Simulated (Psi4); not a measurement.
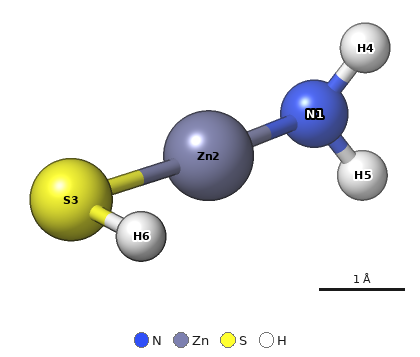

*The input geometry (ball-and-stick view, seen at a tilt; atoms are numbered from 1 in the order of the input). Sticks mark near contacts.*

ZnNH$_{3}$S: frequency calculation (part 1 of 2)

ZnNH$_{3}$S, computed with PBE0/def2-TZVP, RKS, dispersion D4 (Psi4 1.11).

The run did not end well. The geometry was optimised with PBE0/def2-TZVP.

Input file (job.in)
```
memory 3.3 GB

molecule m {
  0 1
  N     -1.006743     0.190462    -1.182764
  Zn     0.138634     0.013491     0.213766
  S      1.380907    -0.070486     1.974121
  H     -0.676027     0.684445    -1.999218
  H     -1.503752    -0.633660    -1.488970
  H      2.290307    -0.869161     1.388989
  symmetry c1
}

set basis def2-TZVP
set reference rks
set scf_type df
set rotational_symmetry_number 1

e_tot, wfn = freq("pbe0-d4", return_wfn=True)
```

Run on 2 threads of Intel Xeon @ 2.50GHz (Skylake/Cascade Lake), 189 GiB of memory available, shared host.

Run as:
```bash
psi4 -i job.in -o job.out -n 2
```

Output
```
Psi4 1.11 release

         ----------------------------------------------------------
                                   FINDIF
         ----------------------------------------------------------

  Using finite-differences of gradients to determine vibrational frequencies and
  normal modes. Resulting frequencies are only valid at stationary points.
    Generating geometries for use with 3-point formula.
    Displacement size will be 5.00e-03.
    Number of atoms is 6.
    Number of irreps is 1.
    Number of SALCs is 15.
    Translations projected? 1. Rotations projected? 0.
    Index of SALCs per irrep:
      1 :  0  1  2  3  4  5  6  7  8  9  10  11  12  13  14
    Number of SALCs per irrep:
      Irrep 1: 15
    Number of geometries (including reference) is 31.
    Number of displacements per irrep:
      Irrep 1: 30
 31 displacements needed ...

  //>>>>>>>>>>>>>>>>>>>>>>>>>>>>>>>>>>>//
  //    FiniteDifference Computations  //
  //<<<<<<<<<<<<<<<<<<<<<<<<<<<<<<<<<<<//

    -----------------------------------------------------------------------
                               Psi4 1.11 release

    h
    h
    h

    -----------------------------------------------------------------------

gradient() will perform analytic gradient computation.

   => Loading Basis Set <=

    Name: DEF2-TZVP
    Role: ORBITAL
    Keyword: BASIS

   => PBE0-D4(BJ,EEQ)ATM: Empirical Dispersion <=

        a1 =       0.400856
        a2 =       5.029288
       alp =      16.000000
        s6 =       1.000000
        s8 =       1.200655
        s9 =       1.000000
        ga =       3.000000
        gc =       2.000000
        wf =       6.000000

         ---------------------------------------------------------
                                   SCF
                              RKS Reference
                        2 Threads,   3147 MiB Core
         ---------------------------------------------------------

  ==> Geometry <==

    Molecular point group: c1
    Full point group: C1

    Geometry (in Bohr), charge = 0, multiplicity = 1:

       Center              X                  Y                   Z               Mass
    ------------   -----------------  -----------------  -----------------  -----------------
         N           -2.555545699802     0.352371362332    -3.207419734030    14.003074004430
         ZN          -0.391096859404     0.017944640184    -0.568360508044    63.929142010000
         S            1.956458883647    -0.140748890654     2.758228325536    31.972071174400
         H           -1.930583034495     1.285863942964    -4.750294188064     1.007825032230
         H           -3.494756591690    -1.204993511632    -3.786065212002     1.007825032230
         H            3.674975822138    -1.650025903904     1.652489098295     1.007825032230

  Running in c1 symmetry.

  Rotational constants: A =      5.01637  B =      0.08572  C =      0.08544 [cm^-1]
  Rotational constants: A = 150386.92168  B =   2569.87276  C =   2561.33290 [MHz]
  Nuclear repulsion =  231.785732915414144

  Charge       = 0
  Multiplicity = 1
  Electrons    = 56
  Nalpha       = 28
  Nbeta        = 28

  ==> Algorithm <==

  SCF Algorithm Type is DF.
  DIIS enabled.
  MOM disabled.
  Fractional occupation disabled.
  Guess Type is SAD.
  Energy threshold   = 1.00e-08
  Density threshold  = 1.00e-08
  Integral threshold = 1.00e-12

  ==> Primary Basis <==

  Basis Set: DEF2-TZVP
    Blend: DEF2-TZVP
    Number of shells: 52
    Number of basis functions: 134
    Number of Cartesian functions: 151
    Spherical Harmonics?: true
    Max angular momentum: 3

  ==> DFT Potential <==

   => LibXC <=

    Version 7.1.2

   => Composite Functional: PBE0-D4BJEEQATM <=

    PBE0-d4bjeeqatm Hyb-GGA Exchange-Correlation Functional

    Deriv               =              1
    GGA                 =           TRUE
    Meta                =          FALSE

    Exchange Hybrid     =           TRUE
    MP2 Hybrid          =          FALSE

   => Exchange Functionals <=

    0.7500   Perdew, Burke & Ernzerhof

   => Exact (HF) Exchange <=

    0.2500               HF

   => Correlation Functionals <=

    1.0000   Perdew, Burke & Ernzerhof

   => LibXC Density Thresholds  <==

    XC_HYB_GGA_XC_PBEH:  1.00E-15

   => Molecular Quadrature <=

    Radial Scheme          =       TREUTLER
    Pruning Scheme         =           NONE
    Nuclear Scheme         =       TREUTLER

    Blocking Scheme        =         OCTREE
    BS radius alpha        =              1
    Pruning alpha          =              1
    Radial Points          =             75
    Spherical Points       =            302
    Total Points           =         130639
    Total Blocks           =           1045
    Max Points             =            256
    Max Functions          =            129
    Weights Tolerance      =       1.00E-15

   => Loading Basis Set <=

    Name: (DEF2-TZVP AUX)
    Role: JKFIT
    Keyword: DF_BASIS_SCF

  ==> Integral Setup <==

  DFHelper Memory: AOs need 0.074 GiB; user supplied 1.970 GiB.
  SCF_SUBTYPE=INCORE selected. In-core MEM_DF algorithm will be used.
  Using in-core AOs.

  ==> MemDFJK: Density-Fitted J/K Matrices <==

    J tasked:                   Yes
    K tasked:                   Yes
    wK tasked:                   No
    Memory [MiB]:              2017
    Algorithm:                 Core
    Schwarz Cutoff:           1E-12
    Mask sparsity (%):       4.8563
    Fitting Condition:        1E-10

   => Auxiliary Basis Set <=

  Basis Set: (DEF2-TZVP AUX)
    Blend: DEF2-UNIVERSAL-JKFIT
    Number of shells: 139
    Number of basis functions: 523
    Number of Cartesian functions: 685
    Spherical Harmonics?: true
    Max angular momentum: 6

  Cached 100.0% of DFT collocation blocks in 0.335 [GiB].

  Minimum eigenvalue in the overlap matrix is 4.5742853699E-03.
  Reciprocal condition number of the overlap matrix is 7.4281192216E-04.
    Using symmetric orthogonalization.

  ==> Pre-Iterations <==

  SCF Guess: Superposition of Atomic Densities via on-the-fly atomic UHF (no occupation information).

   -------------------------
    Irrep   Nso     Nmo
   -------------------------
     A        134     134
   -------------------------
    Total     134     134
   -------------------------

  ==> Iterations <==

                           Total Energy        Delta E     RMS |[F,P]|

   @DF-RKS iter SAD: -2230.71249025263432   -2.23071e+03   0.00000e+00
   @DF-RKS iter   1: -2230.81674651885896   -1.04256e-01   3.15829e-02 DIIS/ADIIS
   @DF-RKS iter   2: -2181.63912812108219    4.91776e+01   7.08370e-02 DIIS/ADIIS
   @DF-RKS iter   3: -2233.41068214332245   -5.17716e+01   1.03517e-02 DIIS/ADIIS
   @DF-RKS iter   4: -2233.60102747911105   -1.90345e-01   4.52493e-03 DIIS/ADIIS
   @DF-RKS iter   5: -2233.76164320533098   -1.60616e-01   1.29699e-03 DIIS/ADIIS
   @DF-RKS iter   6: -2233.77285958274069   -1.12164e-02   4.67749e-04 DIIS/ADIIS
   @DF-RKS iter   7: -2233.77451267334118   -1.65309e-03   1.78761e-04 DIIS/ADIIS
   @DF-RKS iter   8: -2233.77468619600904   -1.73523e-04   3.37456e-05 DIIS
   @DF-RKS iter   9: -2233.77469192035778   -5.72435e-06   6.56214e-06 DIIS
   @DF-RKS iter  10: -2233.77469217065573   -2.50298e-07   1.77836e-06 DIIS
   @DF-RKS iter  11: -2233.77469219805471   -2.73990e-08   3.06225e-07 DIIS
   @DF-RKS iter  12: -2233.77469219901377   -9.59062e-10   6.52357e-08 DIIS
   @DF-RKS iter  13: -2233.77469219905606   -4.22915e-11   1.10048e-08 DIIS
   @DF-RKS iter  14: -2233.77469219905834   -2.27374e-12   2.04487e-09 DIIS
  Energy and wave function converged.

  ==> Post-Iterations <==

   Electrons on quadrature grid:
      Ntotal   =   56.0000087242 ; deviation = 8.724e-06

    Orbital Energies [Eh]
    ---------------------

    Doubly Occupied:

       1A   -347.623804     2A    -89.008842     3A    -42.366716
       4A    -37.307971     5A    -37.307775     6A    -37.304724
       7A    -14.354610     8A     -7.989189     9A     -5.924933
      10A     -5.921980    11A     -5.918498    12A     -4.911344
      13A     -3.287764    14A     -3.287218    15A     -3.282670
      16A     -0.842835    17A     -0.730665    18A     -0.549624
      19A     -0.547798    20A     -0.543496    21A     -0.540769
      22A     -0.540745    23A     -0.468523    24A     -0.408027
      25A     -0.379993    26A     -0.322183    27A     -0.267638
      28A     -0.260603

    Virtual:

      29A     -0.023187    30A      0.003652    31A      0.004503
      32A      0.036748    33A      0.067458    34A      0.113158
      35A      0.127254    36A      0.146467    37A      0.176989
      38A      0.193036    39A      0.216439    40A      0.221990
      41A      0.245728    42A      0.280174    43A      0.284487
      44A      0.286738    45A      0.341184    46A      0.364352
      47A      0.376779    48A      0.399503    49A      0.438139
      50A      0.453797    51A      0.482462    52A      0.514871
      53A      0.545787    54A      0.551369    55A      0.565310
      56A      0.580471    57A      0.608263    58A      0.634068
      59A      0.675004    60A      0.860999    61A      1.053134
      62A      1.078830    63A      1.156856    64A      1.162256
      65A      1.194748    66A      1.222973    67A      1.298786
      68A      1.350230    69A      1.351268    70A      1.360989
      71A      1.400996    72A      1.489036    73A      1.498128
      74A      1.526698    75A      1.611141    76A      1.623710
      77A      1.653378    78A      1.670436    79A      1.716620
      80A      1.759371    81A      1.804350    82A      1.824019
      83A      1.828976    84A      1.861565    85A      1.896912
      86A      1.924922    87A      1.965178    88A      2.009110
      89A      2.064344    90A      2.182239    91A      2.187610
      92A      2.200954    93A      2.265228    94A      2.309255
      95A      2.365203    96A      2.424432    97A      2.495636
      98A      2.572689    99A      2.606944   100A      2.740371
     101A      2.828725   102A      2.938988   103A      3.136389
     104A      3.166362   105A      4.047332   106A      4.112693
     107A      4.230356   108A      4.311767   109A      4.317389
     110A      4.380115   111A      4.660653   112A      4.687222
     113A      4.730725   114A      4.808930   115A      4.813811
     116A      4.877198   117A      4.964919   118A      4.981224
     119A      5.021654   120A      5.373823   121A      5.503886
     122A      5.698594   123A      6.510296   124A      6.510299
     125A      6.518173   126A      6.518370   127A      6.552491
     128A      6.557218   129A      6.699369   130A      8.900964
     131A      8.975526   132A      9.225778   133A     18.668076
     134A     31.679445

    Final Occupation by Irrep:
              A
    DOCC [    28 ]
    NA   [    28 ]
    NB   [    28 ]

  @DF-RKS Final Energy: -2233.77469219905834

   => Energetics <=

    Nuclear Repulsion Energy =            231.7857329154141439
    One-Electron Energy =               -3571.2746902714607131
    Two-Electron Energy =                1184.6153379380257320
    DFT Exchange-Correlation Energy =     -78.8982058350777322
    Empirical Dispersion Energy =          -0.0028669459597889
    VV10 Nonlocal Energy =                  0.0000000000000000
    Total Energy =                      -2233.7746921990583360

Computation Completed

Properties will be evaluated at   0.000000,   0.000000,   0.000000 [a0]

Properties computed using the SCF density matrix

 Multipole Moments:

 ------------------------------------------------------------------------------------
     Multipole            Electronic (a.u.)      Nuclear  (a.u.)        Total (a.u.)
 ------------------------------------------------------------------------------------

 L = 1.  Multiply by 2.5417464519 to convert [e a0] to [Debye]
 Dipole X            :          0.1572383           -0.0687473            0.0884910
 Dipole Y            :          0.4609863           -0.8161990           -0.3552127
 Dipole Z            :          1.4988679           -2.2549705           -0.7561026
 Magnitude           :                                                    0.8400583

 ------------------------------------------------------------------------------------

	total time  =         44 seconds =       0.73 minutes

         ------------------------------------------------------------
                                   SCF GRAD
         ------------------------------------------------------------

  ==> Geometry <==

    Molecular point group: c1
    Full point group: C1

    Geometry (in Bohr), charge = 0, multiplicity = 1:

       Center              X                  Y                   Z               Mass
    ------------   -----------------  -----------------  -----------------  -----------------
         N           -2.555545699802     0.352371362332    -3.207419734030    14.003074004430
         ZN          -0.391096859404     0.017944640184    -0.568360508044    63.929142010000
         S            1.956458883647    -0.140748890654     2.758228325536    31.972071174400
         H           -1.930583034495     1.285863942964    -4.750294188064     1.007825032230
         H           -3.494756591690    -1.204993511632    -3.786065212002     1.007825032230
         H            3.674975822138    -1.650025903904     1.652489098295     1.007825032230

  Nuclear repulsion =  231.785732915414144

  ==> Basis Set <==

  Basis Set: DEF2-TZVP
    Blend: DEF2-TZVP
    Number of shells: 52
    Number of basis functions: 134
    Number of Cartesian functions: 151
    Spherical Harmonics?: true
    Max angular momentum: 3

  ==> DFJKGrad: Density-Fitted SCF Gradients <==

    Gradient:                    1
    J tasked:                  Yes
    K tasked:                  Yes
    wK tasked:                  No
    Integrals threads:           2
    Memory [MiB]:             2360
    Schwarz Cutoff:          1E-12
    Fitting Condition:       1E-10

   => Auxiliary Basis Set <=

  Basis Set: (DEF2-TZVP AUX)
    Blend: DEF2-UNIVERSAL-JKFIT
    Number of shells: 139
    Number of basis functions: 523
    Number of Cartesian functions: 685
    Spherical Harmonics?: true
    Max angular momentum: 6

   => Molecular Quadrature <=

    Radial Scheme          =       TREUTLER
    Pruning Scheme         =           NONE
    Nuclear Scheme         =       TREUTLER

    Blocking Scheme        =         OCTREE
    BS radius alpha        =              1
    Pruning alpha          =              1
    Radial Points          =             75
    Spherical Points       =            302
    Total Points           =         130639
    Total Blocks           =           1045
    Max Points             =            256
    Max Functions          =            129
    Weights Tolerance      =       1.00E-15

  -Total Gradient:
     Atom            X                  Y                   Z
    ------   -----------------  -----------------  -----------------
       1       -0.000041882112     0.000136979862     0.000018891616
       2        0.000012938730    -0.000146005059     0.000144058431
       3       -0.000035607264     0.000037861969    -0.000175225522
       4        0.000036428718    -0.000000321233    -0.000018344198
       5        0.000023190311    -0.000047790507    -0.000008860816
       6        0.000034881616    -0.000002108962     0.000045266061

	total time  =         13 seconds =       0.22 minutes

    Psi4 run time: 0:00:57.15

    -----------------------------------------------------------------------
                               Psi4 1.11 release

    h
    h
    h

    -----------------------------------------------------------------------

gradient() will perform analytic gradient computation.

  ==> Geometry <==

    Molecular point group: c1
    Full point group: C1

    Geometry (in Bohr), charge = 0, multiplicity = 1:

[... cut ...]
         H           -3.495436046705    -1.204993511632    -3.786065212002     1.007825032230
         H            3.674296367123    -1.650025903904     1.652489098295     1.007825032230

  Nuclear repulsion =  231.799312306599745

   => Molecular Quadrature <=

    Radial Scheme          =       TREUTLER
    Pruning Scheme         =           NONE
    Nuclear Scheme         =       TREUTLER
```

Timing: the Psi4 run behind this (6 atoms in its input) was stopped at its time limit after 13 min of wall time on 2 threads of Intel Xeon at 2.5 GHz (Skylake/Cascade Lake). The machine was shared, so the time is rough.
